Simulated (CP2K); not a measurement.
# PBE0/6-31G(d) (spherical functions) run of C2F4 (tetrafluoroethylene)

Aim: the vertical ionisation energy of C2F4 (tetrafluoroethylene) at PBE0/6-31G* (spherical functions), from 2 runs. 

Program for the calculation: CP2K 2026.2.

1 further run of the same task is left out (set aside as unsound or not needed).

## 1. The system as given

C2F4 has 6 atoms, charge 0, and is taken as a singlet. As SMILES, `FC(F)=C(F)F`. The shape is that of a PBE0-D4/def2-TZVP optimisation.

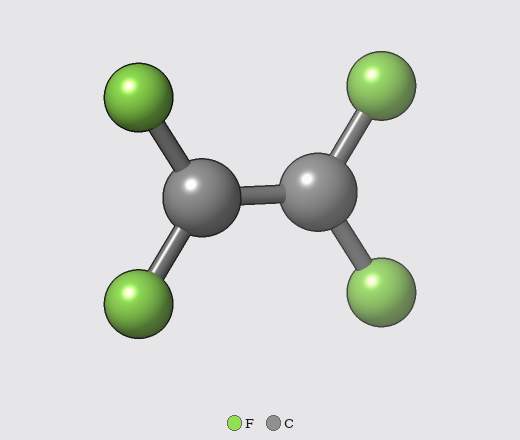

The structure, seen from a chosen angle (fluorine green, carbon grey).

## 2. The energy at PBE0/6-31G(d) (spherical functions)

Contents of molecule.xyz:

```xyz
6

F      1.169200    -1.134500    -0.708000
C      0.202500    -0.640200     0.025700
F     -0.337500    -1.520600     0.832300
C     -0.188400     0.618800    -0.041100
F      0.351500     1.499300    -0.847600
F     -1.155200     1.113100     0.692600
```

Contents of calc.inp:

```
&FORCE_EVAL
   METHOD QS
   &DFT
      BASIS_SET_FILE_NAME ./6_31gs.basis
      POTENTIAL_FILE_NAME POTENTIAL
      CHARGE 0
      MULTIPLICITY 1
      &QS
         METHOD GAPW
         EPS_DEFAULT 1.0E-10
      &END
      &MGRID
         CUTOFF 280
         REL_CUTOFF 50
         NGRIDS 4
      &END
      &POISSON
         PERIODIC NONE
         POISSON_SOLVER MULTIPOLE
      &END
      &SCF
         SCF_GUESS ATOMIC
         EPS_SCF 1.0E-07
         MAX_SCF 80
         ADDED_MOS 10
         &DIAGONALIZATION
            ALGORITHM STANDARD
         &END
         &MIXING
            METHOD DIRECT_P_MIXING
            ALPHA 0.4
         &END
      &END
      &XC
         &XC_FUNCTIONAL
            &HYB_GGA_XC_PBEH
            &END
         &END
         &HF
            FRACTION 0.25
            &SCREENING
               EPS_SCHWARZ 1.0E-10
               SCREEN_ON_INITIAL_P F
            &END
            &INTERACTION_POTENTIAL
               POTENTIAL_TYPE COULOMB
            &END
            &MEMORY
               MAX_MEMORY 1050
            &END
         &END
      &END
      &PRINT
         &MOMENTS
            PERIODIC F
            REFERENCE COM
            MAX_MOMENT 1
         &END
         &MO ON
            ENERGIES T
            OCCUPATION_NUMBERS T
            NDIGITS 6
            &EACH
               QS_SCF 0
            &END
            ADD_LAST NUMERIC
         &END
         &LOWDIN ON
         &END
         &HIRSHFELD OFF
         &END
      &END
   &END
   &SUBSYS
      &CELL
         ABC [angstrom] 9.3 10 8.7
         PERIODIC NONE
      &END
      &TOPOLOGY
         COORD_FILE_NAME molecule.xyz
         COORD_FILE_FORMAT XYZ
         &CENTER_COORDINATES
         &END
      &END
      &KIND F
         BASIS_SET 6-31Gs
         POTENTIAL ALL
         LEBEDEV_GRID 194
         RADIAL_GRID 100
      &END
      &KIND C
         BASIS_SET 6-31Gs
         POTENTIAL ALL
         LEBEDEV_GRID 194
         RADIAL_GRID 100
      &END
   &END
&END

&GLOBAL
   PROJECT calc
   RUN_TYPE ENERGY
   PRINT_LEVEL MEDIUM
&END
```

Run with:

```sh
$ OMP_NUM_THREADS=1 cp2k.psmp calc.inp > calc.out
```

The log of the run:

```text
CP2K| version string:                                       CP2K version 2026.2
 CP2K| Input file name                                                  calc.inp

 GLOBAL| Basis set file name                                      ./6_31gs.basis
 GLOBAL| Potential file name                                           POTENTIAL
 GLOBAL| Coordinate file name                                       molecule.xyz
 GLOBAL| Method name                                                        CP2K
 GLOBAL| Project name                                                       calc
 GLOBAL| Run type                                                         ENERGY
 GLOBAL| FFT library                                                       FFTW3
 GLOBAL| Diagonalization library                                       ScaLAPACK
 GLOBAL| Global print level                                               MEDIUM
 GLOBAL| Total number of message passing processes                             1
 GLOBAL| Number of threads for this process                                    1
 GLOBAL| CPU model name                                            AMD EPYC 9R14

 CELL| Volume [angstrom^3]:                                           809.100000
 CELL| Vector a [angstrom]:       9.300     0.000     0.000   |a| =     9.300000
 CELL| Vector b [angstrom]:       0.000    10.000     0.000   |b| =    10.000000
 CELL| Vector c [angstrom]:       0.000     0.000     8.700   |c| =     8.700000
 CELL| Angle (b,c), alpha [degree]:                                    90.000000
 CELL| Angle (a,c), beta  [degree]:                                    90.000000
 CELL| Angle (a,b), gamma [degree]:                                    90.000000
 CELL| Numerically orthorhombic:                                             YES
 CELL| Periodicity                                                          NONE

 GENERATE|  Preliminary Number of Bonds generated:                             0
 GENERATE|  Achieved consistency in connectivity generation.

 PW_GRID| Information for grid number                                          1
 PW_GRID| Cutoff [a.u.]                                                     31.8
 PW_GRID| spherical cutoff:                                                   NO
 PW_GRID|   Bounds   1              0      49                Points:          50
 PW_GRID|   Bounds   2              0      49                Points:          50
 PW_GRID|   Bounds   3              0      49                Points:          50
 PW_GRID| Volume element (a.u.^3)  0.4368E-01     Volume (a.u.^3)      5460.0775
 PW_GRID| Grid span                                                    HALFSPACE

 DFT| Spin restricted Kohn-Sham (RKS) calculation                            RKS
 DFT| Multiplicity                                                             1
 DFT| Number of spin states                                                    1
 DFT| Charge                                                                   0
 DFT| Self-interaction correction (SIC)                                       NO
 DFT| Cutoffs: density                                              1.000000E-10
 DFT|          gradient                                             1.000000E-10
 DFT|          tau                                                  1.000000E-10
 DFT|          cutoff_smoothing_range                               0.000000E+00
 DFT| XC density smoothing                                                  NONE
 DFT| XC derivatives                                                          PW

 FUNCTIONAL| HYB_GGA_XC_PBEH:
 FUNCTIONAL| {scale=1.000, spin-unpolarized}

[... 183 lines left out ...]
  Step     Update method      Time    Convergence         Total energy    Change
[... 1 line left out ...]
  Decoupling Energy:                                               0.0000012560
[... 2 lines left out ...]
  Decoupling Energy:                                               0.0000047543
[... 1 line left out ...]
  Decoupling Energy:                                               0.0000049037
[... 1 line left out ...]
  Decoupling Energy:                                               0.0000049179
[... 1 line left out ...]
  Decoupling Energy:                                               0.0000048960
[... 1 line left out ...]
  Decoupling Energy:                                               0.0000048230
[... 1 line left out ...]
  Decoupling Energy:                                               0.0000048165
[... 1 line left out ...]
  Decoupling Energy:                                               0.0000048243
[... 1 line left out ...]
  Decoupling Energy:                                               0.0000048197
[... 1 line left out ...]
  Decoupling Energy:                                               0.0000048198
[... 1 line left out ...]
  Decoupling Energy:                                               0.0000048200
[... 1 line left out ...]
  Decoupling Energy:                                               0.0000048199
[... 2 lines left out ...]
  *** SCF run converged in    12 steps ***

  Electronic density on regular grids:        -32.2413847958       15.7586152042
  Core density on regular grids:               48.0000000000        0.0000000000
  Hard and soft densities (Lebedev):          -60.4914265300      -44.7327053293
  Total Rho_soft + Rho1_hard - Rho1_soft      -48.0001059966
  Total charge density (r-space):              -0.0001059966
  Total Rho_soft + Rho0_soft (g-space):        -0.0001063230

  Overlap energy of the core charge distribution:               0.00000632377293
  Self energy of the core charge distribution:               -476.47905197729517
  Core Hamiltonian energy:                                    -33.29392412732351
  Hartree energy:                                              64.85097339329546
  Exchange-correlation energy:                                -13.75984773529303
  Hartree-Fock Exchange energy:                               -12.65864780799116

  GAPW| Exc from hard and soft atomic rho1:                   -25.87928076568889
  GAPW| local Eh = 1 center integrals:                         22.17808774158836

  Total energy:                                              -475.04168495493496

 MO| EIGENVALUES AND OCCUPATION NUMBERS
 MO|
 MO|  Index      Eigenvalue [a.u.]        Eigenvalue [eV]             Occupation
 MO|      1             -24.832952            -675.738999               2.000000
 MO|      2             -24.832896            -675.737468               2.000000
 MO|      3             -24.832877            -675.736936               2.000000
[... 30 lines of this table left out ...]
 MO|     34               0.558280              15.191559               0.000000
 MO| Sum:                                                              48.000000
 MO| E(Fermi):           -0.259682 a.u.         -7.066311 eV
 MO| Band gap:            0.306977 a.u.          8.353258 eV

 !-----------------------------------------------------------------------------!
                     Mulliken Population Analysis

 #  Atom  Element  Kind  Atomic population                           Net charge
       1     F        1          9.266026                             -0.266026
       2     C        2          5.467838                              0.532162
       3     F        1          9.266117                             -0.266117
       4     C        2          5.467849                              0.532151
       5     F        1          9.266090                             -0.266090
       6     F        1          9.266080                             -0.266080
 # Total charge                             48.000000                  0.000000

 !-----------------------------------------------------------------------------!

 LOWDIN POPULATION ANALYSIS

 #  Atom  Element  Kind  Atomic population                           Net charge
       1     F        1          9.047866                             -0.047866
       2     C        2          5.904163                              0.095837
       3     F        1          9.047960                             -0.047960
       4     C        2          5.904145                              0.095855
       5     F        1          9.047927                             -0.047927
       6     F        1          9.047939                             -0.047939
 # Total charge                             48.000000                 -0.000000

 ELECTRIC/MAGNETIC MOMENTS
  Reference Point [Bohr]              8.78724921      9.44857207      8.22025009
  Charges
    Electronic=    -48.00000000    Core=    48.00000000    Total=     0.00000000
  Dipoles are based on the traditional operator.
  Dipole moment [Debye]
    X=  0.4236672E-03 Y= -0.2014370E-03 Z= -0.3106712E-03  Total=      0.0005627

 ENERGY| Total FORCE_EVAL ( QS ) energy [hartree]           -475.041684954934965

 MEMORY| Estimated peak process memory [MiB]                                 589

 -------------------------------------------------------------------------------
 ----                             MULTIGRID INFO                            ----
 -------------------------------------------------------------------------------
 count for grid        1:           3503          cutoff [a.u.]          140.00
 count for grid        2:            420          cutoff [a.u.]           46.67
 count for grid        3:             75          cutoff [a.u.]           15.56
 count for grid        4:              8          cutoff [a.u.]            5.19
 total gridlevel count  :           4006

 -------------------------------------------------------------------------------
 -                                                                             -
 -                                T I M I N G                                  -
 -                                                                             -
 -------------------------------------------------------------------------------
 SUBROUTINE                       CALLS  ASD         SELF TIME        TOTAL TIME
                                MAXIMUM       AVERAGE  MAXIMUM  AVERAGE  MAXIMUM
 CP2K                                 1  1.0    0.015    0.015   11.405   11.405
 qs_energies                          1  2.0    0.000    0.000   11.171   11.171
 scf_env_do_scf                       1  3.0    0.000    0.000   11.042   11.042
 scf_env_do_scf_inner_loop           12  4.0    0.001    0.001   11.042   11.042
 qs_ks_update_qs_env                 12  5.0    0.000    0.000   10.396   10.396
 rebuild_ks_matrix                   12  6.0    0.000    0.000   10.396   10.396
 qs_ks_build_kohn_sham_matrix        12  7.0    0.002    0.002   10.396   10.396
 qs_vxc_create                       12  8.0    0.000    0.000    3.969    3.969
 xc_vxc_pw_create                    12  9.0    0.053    0.053    3.969    3.969
 xc_functional_eval                 156 10.1    0.001    0.001    3.137    3.137
 libxc_lda_eval                     156 11.1    3.135    3.135    3.136    3.136
 calculate_vxc_atom                  12  8.0    0.318    0.318    3.122    3.122
 xc_rho_set_and_dset_create          12 10.0    0.045    0.045    2.909    2.909
 fft_wrap_pw1pw2                    221 10.3    0.002    0.002    2.618    2.618
 fft_wrap_pw1pw2_140                146 11.7    0.068    0.068    2.514    2.514
 -------------------------------------------------------------------------------

 -------------------------------------------------------------------------------
```

It took 13 s on 1 thread of AMD EPYC 9R14 (Zen 4), shared host; peak memory 0.57 GiB.

[end of part 1 of 2]
